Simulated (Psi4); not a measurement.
**Field calculation of PO$_{3}$ (charge −1)**

PO$_{3}$ (metaphosphate (po31-) (8ci,9ci)), charge −1, SMILES O=P(=O)[O-], computed with CISD/pcseg-1, RHF, in an applied electric field (Psi4 1.11).

The geometry comes from this level: GFN2-xTB.

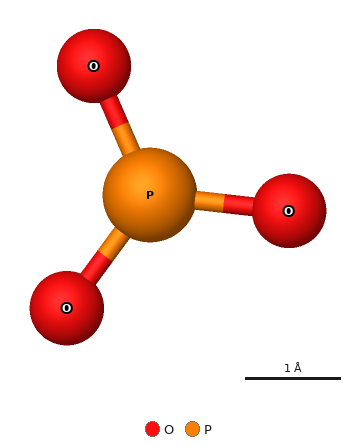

**Figure 1.** The structure (ball-and-stick view, seen on its broad side).

### The input (o3p.py)
```python
import psi4

psi4.set_memory('1600 MB')
psi4.set_num_threads(1)
psi4.set_output_file('o3p.out', False)

geom = psi4.geometry("""
-1 1
O      0.579960    -0.419440    -1.297400
P      0.000330     0.000460    -0.000130
O     -1.057020     1.037780     0.038020
O      0.476740    -0.618790     1.259510
symmetry c1
no_reorient
no_com
""")

options = {'reference': 'rhf', 'freeze_core': True, 'scf_type': 'pk', 'perturb_h': True, 'perturb_with': 'dipole', 'perturb_dipole': [0.0, 0.0, 0.001], 'diis_max_vecs': 20, 'diis': False, 'r_convergence': 1e-08, 'maxiter': 50}
psi4.set_options(options)

e_tot, wfn = psi4.energy("cisd/pcseg-1", molecule=geom, return_wfn=True)
print(f'cisd/pcseg-1 energy: {e_tot:.10f} Eh')
```

Machine: 1 thread of Intel Xeon (Sapphire Rapids), 16 GiB of memory available, shared host.

Launch command:
```bash
python o3p.py
```

### The program's output
```
Psi4 1.11 release

   => Loading Basis Set <=

    Name: PCSEG-1
    Role: ORBITAL
    Keyword: BASIS

         ---------------------------------------------------------
                                   SCF
                              RHF Reference
                        1 Threads,   1525 MiB Core
         ---------------------------------------------------------

  ==> Geometry <==

    Molecular point group: c1
    Full point group: C1

    Geometry (in Angstrom), charge = -1, multiplicity = 1:

       Center              X                  Y                   Z               Mass
    ------------   -----------------  -----------------  -----------------  -----------------
         O            0.579960000000    -0.419440000000    -1.297400000000    15.994914619570
         P            0.000330000000     0.000460000000    -0.000130000000    30.973761998420
         O           -1.057020000000     1.037780000000     0.038020000000    15.994914619570
         O            0.476740000000    -0.618790000000     1.259510000000    15.994914619570

  Running in c1 symmetry.

  Rotational constants: A =      0.32003  B =      0.31990  C =      0.15998 [cm^-1]
  Rotational constants: A =   9594.22647  B =   9590.45798  C =   4796.17191 [MHz]
  Nuclear repulsion =  168.141608002497549

  Charge       = -1
  Multiplicity = 1
  Electrons    = 40
  Nalpha       = 20
  Nbeta        = 20

  ==> Algorithm <==

  SCF Algorithm Type is PK.
  DIIS disabled.
  MOM disabled.
  Fractional occupation disabled.
  Guess Type is SAD.
  Energy threshold   = 1.00e-08
  Density threshold  = 1.00e-08
  Integral threshold = 1.00e-12

  ==> Primary Basis <==

  Basis Set: PCSEG-1
    Blend: PCSEG-1
    Number of shells: 26
    Number of basis functions: 60
    Number of Cartesian functions: 64
    Spherical Harmonics?: true
    Max angular momentum: 2

  ==> Integral Setup <==

  Using in-core PK algorithm.
   Calculation information:
      Number of atoms:                   4
      Number of AO shells:              26
      Number of primitives:             61
      Number of atomic orbitals:        64
      Number of basis functions:        60

      Integral cutoff                 1.00e-12
      Number of threads:                 1

  Performing in-core PK
  Using 3350730 doubles for integral storage.
  We computed 58759 shell quartets total.
  Whereas there are 61776 unique shell quartets.

  ==> DiskJK: Disk-Based J/K Matrices <==

    J tasked:                  Yes
    K tasked:                  Yes
    wK tasked:                  No
    Memory [MiB]:             1144
    Schwarz Cutoff:          1E-12

  Perturbing V by 0.001000 mu(z).
  Minimum eigenvalue in the overlap matrix is 3.2544850034E-02.
  Reciprocal condition number of the overlap matrix is 8.9515263958E-03.
    Using symmetric orthogonalization.

  ==> Pre-Iterations <==

  SCF Guess: Superposition of Atomic Densities via on-the-fly atomic UHF (no occupation information).

   -------------------------
    Irrep   Nso     Nmo
   -------------------------
     A         60      60
   -------------------------
    Total      60      60
   -------------------------

  ==> Iterations <==

                        Total Energy        Delta E     RMS |[F,P]|

   @RHF iter SAD:  -564.39738069831549   -5.64397e+02   0.00000e+00
   @RHF iter   1:  -565.12121483756732   -7.23834e-01   1.27416e-02 ADIIS
   @RHF iter   2:  -565.23647399811261   -1.15259e-01   8.98040e-03 ADIIS
   @RHF iter   3:  -565.33375038891688   -9.72764e-02   2.35928e-03 ADIIS
   @RHF iter   4:  -565.33748260903235   -3.73222e-03   1.65833e-03 ADIIS
   @RHF iter   5:  -565.34084632239103   -3.36371e-03   3.85562e-04 ADIIS
   @RHF iter   6:  -565.34089756038099   -5.12380e-05   3.33867e-04 ADIIS
   @RHF iter   7:  -565.34102071935456   -1.23159e-04   1.25683e-04 ADIIS
   @RHF iter   8:  -565.34103651177088   -1.57924e-05   6.06848e-05
   @RHF iter   9:  -565.34103952361068   -3.01184e-06   4.17617e-05
   @RHF iter  10:  -565.34104076979690   -1.24619e-06   2.93814e-05
   @RHF iter  11:  -565.34104134688380   -5.77087e-07   2.06723e-05
   @RHF iter  12:  -565.34104162640028   -2.79516e-07   1.45831e-05
   @RHF iter  13:  -565.34104176413575   -1.37735e-07   1.02934e-05
   @RHF iter  14:  -565.34104183247666   -6.83409e-08   7.26343e-06
   @RHF iter  15:  -565.34104186647426   -3.39976e-08   5.12894e-06
   @RHF iter  16:  -565.34104188340541   -1.69312e-08   3.61991e-06
   @RHF iter  17:  -565.34104189184143   -8.43602e-09   2.55612e-06
   @RHF iter  18:  -565.34104189604534   -4.20391e-09   1.80442e-06
   @RHF iter  19:  -565.34104189814002   -2.09468e-09   1.27418e-06
   @RHF iter  20:  -565.34104189918389   -1.04387e-09   8.99670e-07
   @RHF iter  21:  -565.34104189970503   -5.21140e-10   6.35397e-07
   @RHF iter  22:  -565.34104189996401   -2.58979e-10   4.48787e-07
   @RHF iter  23:  -565.34104190009373   -1.29717e-10   3.17077e-07
   @RHF iter  24:  -565.34104190015853   -6.48015e-11   2.24084e-07
   @RHF iter  25:  -565.34104190019082   -3.22871e-11   1.58440e-07
   @RHF iter  26:  -565.34104190020685   -1.60298e-11   1.12094e-07
   @RHF iter  27:  -565.34104190021424   -7.38964e-12   7.93746e-08
   @RHF iter  28:  -565.34104190021935   -5.11591e-12   5.62719e-08
   @RHF iter  29:  -565.34104190022083   -1.47793e-12   3.99588e-08
   @RHF iter  30:  -565.34104190022197   -1.13687e-12   2.84377e-08
   @RHF iter  31:  -565.34104190022254   -5.68434e-13   2.02990e-08
   @RHF iter  32:  -565.34104190022288   -3.41061e-13   1.45474e-08
   @RHF iter  33:  -565.34104190022322   -3.41061e-13   1.04801e-08
   @RHF iter  34:  -565.34104190022254    6.82121e-13   7.60075e-09
  Energy and wave function converged.

  ==> Post-Iterations <==

    Orbital Energies [Eh]
    ---------------------

    Doubly Occupied:

       1A    -79.846020     2A    -20.313451     3A    -20.312676
       4A    -20.311763     5A     -7.390726     6A     -5.298929
       7A     -5.296770     8A     -5.296764     9A     -1.178888
      10A     -1.092362    11A     -1.091362    12A     -0.508783
      13A     -0.408285    14A     -0.407580    15A     -0.389704
      16A     -0.307485    17A     -0.306912    18A     -0.271906
      19A     -0.270433    20A     -0.233777

    Virtual:

      21A      0.341163    22A      0.352319    23A      0.481807
      24A      0.482301    25A      0.540874    26A      0.699822
      27A      0.818543    28A      0.819203    29A      1.090390
      30A      1.090695    31A      1.112861    32A      1.168012
      33A      1.169954    34A      1.337454    35A      1.339135
      36A      1.397629    37A      1.398337    38A      1.453282
      39A      1.460341    40A      1.484068    41A      1.746266
      42A      1.747540    43A      2.061963    44A      2.062813
      45A      2.088929    46A      2.691517    47A      2.736587
      48A      2.737546    49A      2.745858    50A      2.751737
      51A      2.753045    52A      2.789980    53A      2.887501
      54A      3.029426    55A      3.030607    56A      3.191424
      57A      3.192891    58A      3.439797    59A      3.639870
      60A      3.641509

    Final Occupation by Irrep:
              A
    DOCC [    20 ]
    NA   [    20 ]
    NB   [    20 ]

  @RHF Final Energy:  -565.34104190022254

   => Energetics <=

    Nuclear Repulsion Energy =            168.1416080024975486
    One-Electron Energy =               -1125.8961444704214045
    Two-Electron Energy =                 392.4134945677012638
    Total Energy =                       -565.3410419002225353

Computation Completed

Properties will be evaluated at   0.000000,   0.000000,   0.000000 [a0]

Properties computed using the SCF density matrix

 Multipole Moments:

 ------------------------------------------------------------------------------------
     Multipole            Electronic (a.u.)      Nuclear  (a.u.)        Total (a.u.)
 ------------------------------------------------------------------------------------

 L = 1.  Multiply by 2.5417464519 to convert [e a0] to [Debye]
 Dipole X            :         -0.0030649            0.0045164            0.0014516
 Dipole Y            :         -0.0037630            0.0062361            0.0024731
 Dipole Z            :         -0.0241398           -0.0017197           -0.0258595
 Magnitude           :                                                    0.0260180

 ------------------------------------------------------------------------------------

	total time  =          1 seconds =       0.02 minutes
 MINTS: Wrapper to libmints.

   Calculation information:
      Number of threads:                 1
      Number of atoms:                   4
      Number of AO shells:              26
      Number of SO shells:              26
      Number of primitives:             61
      Number of atomic orbitals:        64
      Number of basis functions:        60

      Number of irreps:                  1
      Integral cutoff                 1.00e-12
      Number of functions per irrep: [  60 ]

 OEINTS: Overlap, kinetic, potential, dipole, and quadrupole integrals
         stored in file 35.

      Computing two-electron integrals...done
      Computed 1607104 non-zero two-electron integrals.
        Stored in file 33.

        ==> Transform all two-electron integrals <==

	Presorting SO-basis two-electron integrals.
	Sorting File: SO Ints (nn|nn) nbuckets = 1
	Constructing frozen core operators
	Starting first half-transformation.
	Sorting half-transformed integrals.
	First half integral transformation complete.
	Starting second half-transformation.
	Two-electron integral transformation complete.

	total time  =          1 seconds =       0.02 minutes

        **********************************************************
        *                                                        *
        *                   CCSD Integral Sort                   *
        *                                                        *
        **********************************************************

        CC integral sort will use                     30.78 mb

        Number of (ab|cd) temporary files:                2
        Number of (ab|ci) temporary files:                3
        Starting temporary file number:                 270

        Initial sort........done.

        Sort (IJ|KL)........done.
        Sort (IJ|KA) 1/2....done.
        Sort (IJ|KA) 2/2....done.
        Sort (IA|JB)........done.
        Sort (IJ|AB)........done.
        Sort (IA|BC) 1/3....done.
        Sort (IA|BC) 2/3....done.
        Sort (IA|BC) 3/3....done.
        Sort (AB|CD) 1/2....done.
        Sort (AB|CD) 2/2....done.

	total time  =          0 seconds =       0.00 minutes

        *******************************************************
        *                                                     *
        *                        CISD                         *
        *      Singles Doubles Configuration Interaction      *
        *                                                     *
        *                                                     *
        *******************************************************

  ==> Input parameters <==

        Freeze core orbitals?                 yes
        Use frozen natural orbitals?           no
        r_convergence:                  1.000e-08
        e_convergence:                  1.000e-06
        Number of DIIS vectors:                20
        Number of frozen core orbitals:         8
        Number of active occupied orbitals:    12
        Number of active virtual orbitals:     40
        Number of frozen virtual orbitals:      0

  ==> Memory <==

        available memory =                           1525.88 mb
        minimum memory requirements for QCISD =         5.31 mb
        (T) algorithm:                                  4.11 mb (low-memory)
        memory requirements for QCISD(T) =              4.11 mb

  ==> Define tiling <==

        v(ab,cd) diagrams will be evaluated in   1 blocks.
        v(ab,ci) diagrams will be evaluated in   1 blocks over ov2.
        v(ab,ci) diagrams will be evaluated in   1 blocks over ov.

  Allocate cpu memory (    11.17 mb).....done.
  Initialize cpu memory..................done.

  Begin CISD iterations

   Iter  DIIS          Energy       d(Energy)          |d(T)|     time
      0   0 1   -0.6703348754   63.0043396297    0.3795919781        0
      1   1 1   -0.5419011759    0.1284336995    0.0945203109        0
      2   2 1   -0.5755941404   -0.0336929645    0.0235431382        0
      3   3 1   -0.5770343183   -0.0014401779    0.0032516766        0
      4   4 1   -0.5770868553   -0.0000525370    0.0012009058        0
      5   5 1   -0.5770951162   -0.0000082609    0.0001982040        0
      6   6 1   -0.5770952738   -0.0000001576    0.0000413355        0
      7   7 1   -0.5770952809   -0.0000000071    0.0000099580        0
      8   8 1   -0.5770952813   -0.0000000004    0.0000022356        1
      9   9 1   -0.5770952814   -0.0000000000    0.0000005135        0
     10   10 1   -0.5770952814   -0.0000000000    0.0000001035        0
     11   11 1   -0.5770952814   -0.0000000000    0.0000000225        0
     12   12 1   -0.5770952814   -0.0000000000    0.0000000047        0

  CISD iterations converged!

  CISD variational energy:      -0.577095281355
  CISD transition energy:       -0.577095281357

        OS SCS-MP2 correlation energy:          -0.576678842243
        SS SCS-MP2 correlation energy:          -0.063256391174
        SCS-MP2 correlation energy:             -0.639935233417
      * SCS-MP2 total energy:                 -565.980977133639

        OS MP2 correlation energy:              -0.480565701869
        SS MP2 correlation energy:              -0.189769173521
        MP2 correlation energy:                 -0.670334875390
      * MP2 total energy:                     -566.011376775613

        OS CISD correlation energy:             -0.434493413480
        SS CISD correlation energy:             -0.142601867878
        CISD correlation energy:                -0.577095281355
      * CISD total energy:                    -565.918137181578

  Total time for CISD iterations:       0.53 s (user)
                                        0.35 s (system)
                                           1 s (total)

  Time per iteration:                   0.04 s (user)
                                        0.03 s (system)
                                        0.08 s (total)

	total time  =          1 seconds =       0.02 minutes
```

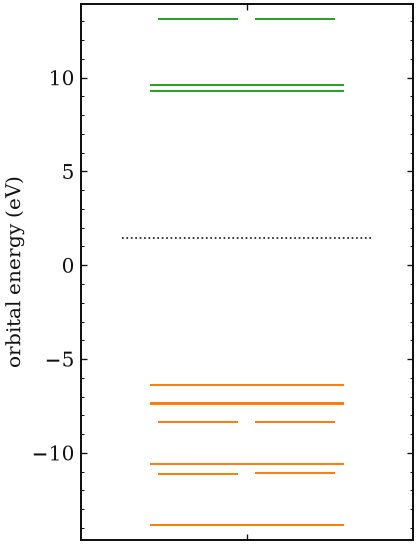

**Figure 2.** Orbital energies near the frontier (SCF reference); the dotted line parts filled from empty levels, and levels within 0.02 eV of each other stand side by side. Highest filled −6.36 eV, lowest empty 9.28 eV, 15.64 eV apart.

### Key numbers

```json
{"quantity": "outcome", "value": "converged"}
{"quantity": "total energy", "value": "−565.918137 hartree"}
{"quantity": "SCF energy", "value": "−565.341042 hartree"}
{"quantity": "MP2 energy", "value": "−566.011377 hartree"}
{"quantity": "correlation energy", "value": "−0.577095 hartree"}
{"quantity": "basis functions", "value": "60"}
{"quantity": "HOMO of the SCF reference", "value": "−6.36 eV"}
{"quantity": "LUMO of the SCF reference", "value": "9.28 eV"}
{"quantity": "wall time", "value": "5.1 s"}
{"quantity": "peak memory", "value": "0.28 GiB"}
```

### Remarks

Settings chosen away from the usual ones: diis_max_vecs set to 20; diis set to false; r_convergence set to 1e-08.
